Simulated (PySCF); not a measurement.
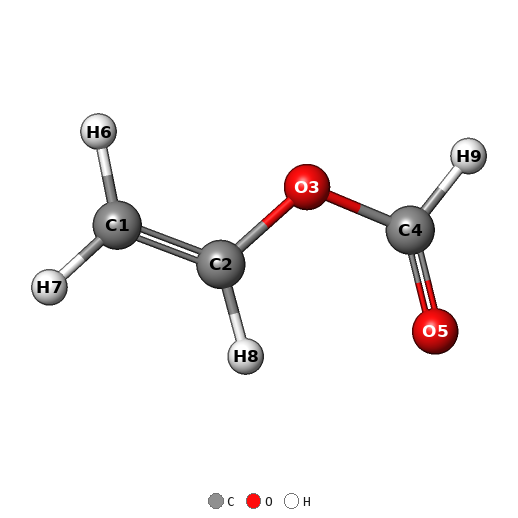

Computed geometry: PBE0-D3(BJ)/def2-SVP optimisation. No frequency run is at hand to confirm it as a minimum. Electric field gradients from the ground-state density, B3LYP/def2-TZVP (PySCF 2.14.0), non-relativistic apart from any core potentials.

Give the largest field-gradient component, the quadrupole coupling constant and the asymmetry for 17O at O3 (Q = −25.6 mb), 17O at O5 (Q = −25.6 mb).

```csv
atom,V_zz (a.u.),e²qQ/h (MHz),η
O3,1.499,−9.01,0.13
O5,−1.546,9.30,0.36
```

Timing: the B3LYP/def2-TZVP indirect spin-spin coupling run behind this (9 atoms in its input) took 13 s of wall time on one thread (processor not recorded).
